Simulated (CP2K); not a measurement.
**CHCl3Cr (Cr(CH)Cl3), step by step**

We compute a geometry optimisation (singlet CHCl3Cr, PM6), then energy and gradient (doublet CHCl3Cr+, PM6), then a geometry optimisation (doublet CHCl3Cr+, PM6) of CHCl3Cr. 

Program for the calculation: CP2K 2026.2.

4 further runs of the same task are left out: 3 that didn't finish, 1 set aside as unsound or not needed.

## (1) The system as given

CHCl3Cr has 6 atoms, charge 0, and is taken as a singlet. SMILES: `[CH]#[Cr]([Cl])([Cl])[Cl]`. Geometry: a GFN2-xTB relaxation, a rough one for these elements and not checked as a minimum. The run starts from this shape.

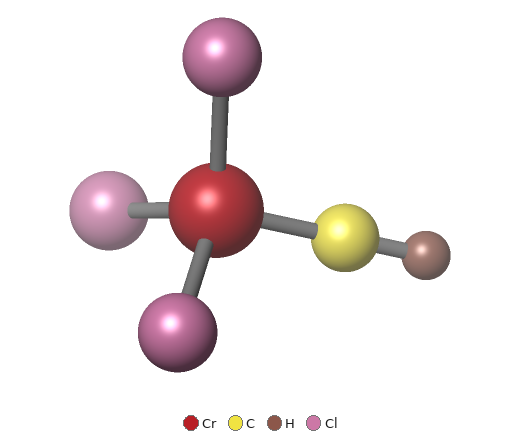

Viewed from a chosen angle; chromium red, carbon yellow, hydrogen brown, chlorine pink.

## (2) A structure relaxation at PM6 (run 1)

Contents of molecule.inp:

```
&FORCE_EVAL
  METHOD Quickstep
  &DFT
    CHARGE 0
    MULTIPLICITY 1
    &QS
      METHOD PM6
      EPS_DEFAULT 1.0E-10
      &SE
        &COULOMB
          CUTOFF [angstrom] 50
          RC_RANGE [angstrom] 0
        &END COULOMB
        &EXCHANGE
          CUTOFF [angstrom] 50
          RC_RANGE [angstrom] 0
        &END EXCHANGE
      &END SE
    &END QS
    # no periodic images
    &POISSON
      PERIODIC NONE
      POISSON_SOLVER ANALYTIC
    &END POISSON
    &SCF
      SCF_GUESS ATOMIC
      EPS_SCF 1.0E-06
      MAX_SCF 150
      ADDED_MOS 4
      &DIAGONALIZATION
        ALGORITHM STANDARD
      &END DIAGONALIZATION
      &MIXING
        METHOD DIRECT_P_MIXING
        ALPHA 0.4
      &END MIXING
      &SMEAR ON
        METHOD FERMI_DIRAC
        ELECTRONIC_TEMPERATURE [K] 300
      &END SMEAR
    &END SCF
    # extra output
    &PRINT
      &MOMENTS
        PERIODIC F
        REFERENCE COM
        MAX_MOMENT 1
      &END MOMENTS
      &MULLIKEN OFF
      &END MULLIKEN
      &HIRSHFELD OFF
      &END HIRSHFELD
    &END PRINT
  &END DFT
  # structure
  &SUBSYS
    &CELL
      ABC [angstrom] 19 19.4 19.4
      PERIODIC NONE
    &END CELL
    &COORD
      Cr    -0.004030    -0.001200    -0.443470
      C      0.009940     0.004550     1.277640
      H      0.026860     0.000780     2.352850
      Cl     1.967810     0.000300    -1.081040
      Cl    -1.001390     1.709910    -1.055430
      Cl    -0.999200    -1.714340    -1.050550
    &END COORD
    &TOPOLOGY
      &CENTER_COORDINATES
      &END CENTER_COORDINATES
    &END TOPOLOGY
  &END SUBSYS
&END FORCE_EVAL
# ionic moves
&MOTION
  &GEO_OPT
    OPTIMIZER LBFGS
    MAX_ITER 100
    MAX_FORCE 4.5E-04
    RMS_FORCE 3.0E-04
  &END GEO_OPT
  # extra output
  &PRINT
    &TRAJECTORY
      &EACH
        GEO_OPT 1
      &END EACH
    &END TRAJECTORY
    &FORCES ON
      &EACH
        GEO_OPT 1
      &END EACH
    &END FORCES
    &RESTART OFF
    &END RESTART
    &RESTART_HISTORY OFF
    &END RESTART_HISTORY
  &END PRINT
&END MOTION
&GLOBAL
  PROJECT molecule
  RUN_TYPE GEO_OPT
  PRINT_LEVEL LOW
&END GLOBAL
```

Launch:

```
OMP_NUM_THREADS=1 cp2k.psmp -i molecule.inp > molecule.out 2>&1
```

What it wrote:

```text
CP2K| version string:                                       CP2K version 2026.2
[...]
 GLOBAL| Method name                                                        CP2K
[...]
 GLOBAL| Run type                                                        GEO_OPT
[...]
                             - Atoms:                                          6
[...]
                             - Spherical basis functions:                     41
[...]
 Number of electrons:                                                         32
[...]
     1 P_Mix/Diag. 0.40E+00    0.0     1.72121580       -36.2726960837 -3.63E+01
[...]
  *** SCF run converged in    21 steps ***
[...]
 ENERGY| Total FORCE_EVAL ( QS ) energy [hartree]            -39.973841388387740
[...]
 OPT| Step number                                                              1
[...]
 OPT| Total energy [hartree]                                      -39.9785976332
[...]
 OPT| Step number                                                              9
[...]
 OPT| Total energy [hartree]                                      -39.9850055705
[...]
 OPT| Step number                                                             10
[...]
 OPT| Total energy [hartree]                                      -39.9850060831
[...]
 ***                    GEOMETRY OPTIMIZATION COMPLETED                      ***
[...]
    12 DIIS/Diag.  0.25E-06    0.0     0.00000098       -39.9850060831 -1.25E-11
  *** SCF run converged in    12 steps ***
  Core-core repulsion energy [eV]:                           2028.73503120489272
  Core Hamiltonian energy [eV]:                             -1740.48533065127117
  Two-electron integral energy [eV]:                        -2752.59409917753328
  Electronic energy [eV]:                                   -3116.78238024003758
  Electronic entropic energy:                                  -0.00000000000000
  Fermi energy:                                                -0.04478812130093
  Total energy [eV]:                                        -1088.04734903514509
  Atomic reference energy [eV]:                              1088.46229998515014
  Heat of formation [kcal/mol]:                                 9.56899698863767
[...]
 SE_DIPOLE| Moment [Debye]         -0.01851958      -0.00366146      -2.07200062
 SE_DIPOLE| Derivative [a.u.]       0.00000000       0.00000000       0.00000000
 ENERGY| Total FORCE_EVAL ( QS ) energy [hartree]            -39.985006083143084
[...]
```

Run time: 0.65 s. Hardware: 1 thread of Arm Neoverse V2, shared host.

Step by step:

```
step  energy from the first frame kept (eV)  largest force (eV/Å)
   1                                 0.0000                2.6834
   2                                -0.1032                1.0459
   3                                -0.1429                0.6044
   4                                -0.1515                0.1935
   5                                -0.1574                0.1957
   6                                -0.1675                0.2970
   7                                -0.1735                0.1778
   8                                -0.1738                0.1518
   9                                -0.1744                0.0216
  10                                -0.1744                0.0040
  11                                -0.1744                0.0040
```

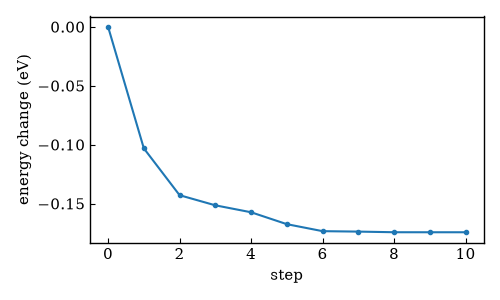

Energy along the run.

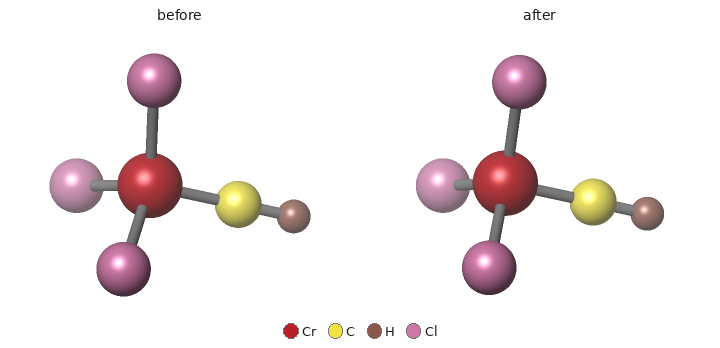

Before and after, at one scale.

After the run. Bond lengths: Cr1–C2 1.710 Å, Cr1–Cl4 1.993 Å, Cr1–Cl5 1.992 Å, Cr1–Cl6 1.992 Å, C2–H3 1.054 Å. Angles: C2–Cr1–Cl4 102.1°, C2–Cr1–Cl5 102.1°, C2–Cr1–Cl6 102.1°, Cl4–Cr1–Cl5 115.8°, Cl4–Cr1–Cl6 115.7°, Cl5–Cr1–Cl6 115.7°, Cr1–C2–H3 179.9°.

## (3) The doublet cation: energy and gradient at PM6 (run 2)

Contents of gas.inp:

```
&GLOBAL
   PROJECT_NAME gas
   RUN_TYPE ENERGY_FORCE
   PRINT_LEVEL MEDIUM
&END GLOBAL

&FORCE_EVAL
   METHOD QS
   &DFT
      CHARGE 1
      MULTIPLICITY 2
      SPIN_POLARIZED T
      # Quickstep
      &QS
         METHOD PM6
         EPS_DEFAULT 1.0E-10
         &SE
            &COULOMB
               CUTOFF [angstrom] 50
               RC_RANGE [angstrom] 0
            &END COULOMB
            &EXCHANGE
               CUTOFF [angstrom] 50
               RC_RANGE [angstrom] 0
            &END EXCHANGE
         &END SE
      &END QS
      # isolated system
      &POISSON
         PERIODIC NONE
         POISSON_SOLVER ANALYTIC
      &END POISSON
      &SCF
         SCF_GUESS ATOMIC
         EPS_SCF 1.0E-06
         MAX_SCF 80
         ADDED_MOS 8
         &DIAGONALIZATION
            ALGORITHM STANDARD
         &END DIAGONALIZATION
         &MIXING
            METHOD DIRECT_P_MIXING
            ALPHA 0.4
         &END MIXING
         &SMEAR ON
            METHOD FERMI_DIRAC
            ELECTRONIC_TEMPERATURE [K] 300
         &END SMEAR
      &END SCF
      &PRINT
         &MOMENTS
            PERIODIC F
            REFERENCE COM
            MAX_MOMENT 1
         &END MOMENTS
         &MO ON
            ENERGIES T
            OCCUPATION_NUMBERS T
            NDIGITS 6
            &EACH
               QS_SCF 0
            &END EACH
            ADD_LAST NUMERIC
         &END MO
         &HIRSHFELD OFF
         &END HIRSHFELD
      &END PRINT
   &END DFT
   # structure
   &SUBSYS
      # vacuum box
      &CELL
         ABC [angstrom] 18.9 19.4 19.2
         PERIODIC NONE
      &END CELL
      &COORD
         Cr     9.011386     9.701630     8.527132
         C      9.029052     9.703416    10.236935
         H      9.039218     9.705144    11.290638
         Cl    10.955676     9.702474     8.090604
         Cl     8.031441    11.387318     8.117411
         Cl     8.033958     8.013308     8.121850
      &END COORD
      &TOPOLOGY
         &CENTER_COORDINATES
         &END CENTER_COORDINATES
      &END TOPOLOGY
   &END SUBSYS
   &PRINT
      &FORCES ON
      &END FORCES
   &END PRINT
&END FORCE_EVAL
```

Launch:

```
OMP_NUM_THREADS=1 cp2k.psmp -i gas.inp > gas.out 2>&1
```

What it wrote:

```text
CP2K| version string:                                       CP2K version 2026.2
[...]
 GLOBAL| Method name                                                        CP2K
[...]
 GLOBAL| Run type                                                   ENERGY_FORCE
[...]
                             - Atoms:                                          6
[...]
                             - Spherical basis functions:                     41
[...]
 Number of electrons:                                                         16
[...]
     1 P_Mix/Diag. 0.40E+00    0.0     0.85895075       -37.0137981396 -3.70E+01
[...]
    72 DIIS/Diag.  0.66E-07    0.0     0.00000060       -39.6144990596 -3.89E-12
  *** SCF run converged in    72 steps ***
  Core-core repulsion energy [eV]:                           2028.73499422918189
  Core Hamiltonian energy [eV]:                             -1691.79670079726020
  Two-electron integral energy [eV]:                        -2829.80726725792147
  Electronic energy [eV]:                                   -3106.70033442622116
  Electronic entropic energy:                                  -0.00131704147593
  Fermi energy:                                                -0.41617458315382
  Total energy [eV]:                                        -1077.96534019703904
  Atomic reference energy [eV]:                              1088.46229998515014
  Heat of formation [kcal/mol]:                               242.06566246207652
[...]
 SE_DIPOLE| Moment [Debye]         -0.95851124       0.00145353      -3.27811182
 SE_DIPOLE| Derivative [a.u.]       0.00000000       0.00000000       0.00000000
 ENERGY| Total FORCE_EVAL ( QS ) energy [hartree]            -39.614499059640927
 FORCES| Atomic forces [hartree/bohr]
 FORCES|   Atom     x               y               z               |f|
 FORCES|      1  2.00935569E-02 -1.92170270E-04 -6.24908431E-02   6.56421620E-02
 FORCES|      2  2.33845391E-03  3.66421314E-05  3.58863947E-02   3.59625226E-02
 FORCES|      3 -1.87304727E-04  4.93457062E-06  6.41634608E-03   6.41908128E-03
 FORCES|      4 -3.93907017E-02  3.06935611E-05  1.11646643E-02   4.09423748E-02
 FORCES|      5  8.59096077E-03 -2.57818214E-02  4.52493218E-03   2.75496267E-02
 FORCES|      6  8.55503484E-03  2.59017214E-02  4.49850584E-03   2.76464165E-02
 FORCES| Sum     1.87350135E-16  7.63278329E-17  1.11022302E-16
 FORCES| Total atomic force                                       2.30763868E-16
[...]
```

Run time: 0.4 s. Hardware: 1 thread of Arm Neoverse V2, shared host.

## (4) The doublet cation: a geometry optimisation at PM6 (run 3)

Contents of gas.inp:

```
&GLOBAL
    PROJECT gas
    RUN_TYPE GEO_OPT
    PRINT_LEVEL LOW
&END GLOBAL

&MOTION
    &GEO_OPT
        OPTIMIZER LBFGS
        MAX_ITER 100
        MAX_FORCE 4.5E-04
        RMS_FORCE 3.0E-04
    &END GEO_OPT
    &PRINT
        &TRAJECTORY
            &EACH
                GEO_OPT 1
            &END EACH
        &END TRAJECTORY
        &FORCES ON
            &EACH
                GEO_OPT 1
            &END EACH
        &END FORCES
        &RESTART OFF
        &END RESTART
        &RESTART_HISTORY OFF
        &END RESTART_HISTORY
    &END PRINT
&END MOTION

&FORCE_EVAL
    METHOD Quickstep
    &DFT
        CHARGE 1
        MULTIPLICITY 2
        UKS T
        &QS
            METHOD PM6
            EPS_DEFAULT 1.0E-10
            &SE
                &COULOMB
                    CUTOFF [angstrom] 50
                    RC_RANGE [angstrom] 0
                &END COULOMB
                &EXCHANGE
                    CUTOFF [angstrom] 50
                    RC_RANGE [angstrom] 0
                &END EXCHANGE
            &END SE
        &END QS
        &POISSON
            PERIODIC NONE
            POISSON_SOLVER ANALYTIC
        &END POISSON
        &SCF
            SCF_GUESS ATOMIC
            EPS_SCF 1.0E-06
            MAX_SCF 80
            ADDED_MOS 8
            &DIAGONALIZATION
                ALGORITHM STANDARD
            &END DIAGONALIZATION
            &MIXING
                METHOD DIRECT_P_MIXING
                ALPHA 0.4
            &END MIXING
            &SMEAR ON
                METHOD FERMI_DIRAC
                ELECTRONIC_TEMPERATURE [K] 300
            &END SMEAR
        &END SCF
        &PRINT
            &MOMENTS
                PERIODIC F
                REFERENCE COM
                MAX_MOMENT 1
            &END MOMENTS
            &MULLIKEN OFF
            &END MULLIKEN
            &HIRSHFELD OFF
            &END HIRSHFELD
        &END PRINT
    &END DFT
    &SUBSYS
        &CELL
            ABC 18.9 19.4 19.2
            PERIODIC NONE
        &END CELL
        &COORD
            Cr     9.011386     9.701630     8.527132
            C      9.029052     9.703416    10.236935
            H      9.039218     9.705144    11.290638
            Cl    10.955676     9.702474     8.090604
            Cl     8.031441    11.387318     8.117411
            Cl     8.033958     8.013308     8.121850
        &END COORD
        &TOPOLOGY
            &CENTER_COORDINATES
            &END CENTER_COORDINATES
        &END TOPOLOGY
    &END SUBSYS
&END FORCE_EVAL
```

Launch:

```
OMP_NUM_THREADS=1 cp2k.psmp -i gas.inp -o gas.out
```

What it wrote:

```text
CP2K| version string:                                       CP2K version 2026.2
 CP2K| Input file name                                                   gas.inp

[... 174 lines left out ...]
  *** SCF run converged in    72 steps ***
[... 8 lines left out ...]
  Total energy [eV]:                                        -1077.96534019703904
[... 5 lines left out ...]
 SE_DIPOLE| Moment [a.u.]          -0.37710737       0.00057186      -1.28970854
[... 26 lines left out ...]
  Step     Update method      Time    Convergence         Total energy    Change
[... 91 lines left out ...]
  Total energy [eV]:                                        -1074.11622720591913
[... 8 lines left out ...]
 *  \___/     SCF run NOT converged. To continue the calculation regardless,   *
 *    |             please set the keyword IGNORE_CONVERGENCE_FAILURE.         *
[... 3 lines left out ...]
 *******************************************************************************

 ===== Routine Calling Stack =====

            8 scf_env_do_scf
            7 qs_energies
            6 qs_forces
            5 cp_eval_at
            4 cp_opt_gopt_step
            3 geoopt_lbfgs
            2 cp_geo_opt
            1 CP2K

Program received signal SIGABRT: Process abort signal.

Backtrace for this error:
#0  0x4dff79e5f957 in ???
#1  0x4dff9a714cac in __pthread_kill_implementation
#2  0x4dff9a6bbfb7 in raise
#3  0x4dff9a6a5d37 in abort
#4  0x4dff7a532d83 in ???
#5  0x4dff7a534297 in ???
#6  0x4dff7b4099ab in ???
#7  0x4dff7b413c7b in ???
#8  0x4dff7b28555b in ???
#9  0x4dff7a114d13 in ???
#10  0x4dff79f0a0cf in ???
#11  0x4dff7b9df98b in ???
#12  0x4dff7b9cc777 in ???
#13  0x4dff7b9dabc3 in ???
#14  0x4dff7b9cb537 in ???
#15  0x4dff7b9ded83 in ???
#16  0x4dff7a7e6f57 in ???
#17  0x4dff7a7e9d0b in ???
#18  0x4dff79f00db3 in ???
#19  0x4dff79efef13 in ???
#20  0x4dff9a6a6573 in __libc_start_call_main
#21  0x4dff9a6a6657 in __libc_start_main_impl
#22  0x4dff79eff06f in ???
#23  0xffffffffffffffff in ???
```

Run time: 0.6 s. Hardware: 1 thread of Arm Neoverse V2, shared host.

The iterations ended before the threshold was met.

## (5) Outcome

```
                           quantity                                   value
run 1, PM6: total energy at the end                            -39.98501 Eh
          run 1, PM6: dipole moment                                  2.07 D
      run 1, PM6: heat of formation                            9.6 kcal/mol
              doublet cation, run 2  no result (the spin typed was ignored)
              doublet cation, run 3               no result (not converged)
```

The optimisation (run 1, PM6) took 10 steps. 1 of the 3 runs did not end normally. 1 of the 3 runs ended normally but are set aside, since settings or state are in doubt.
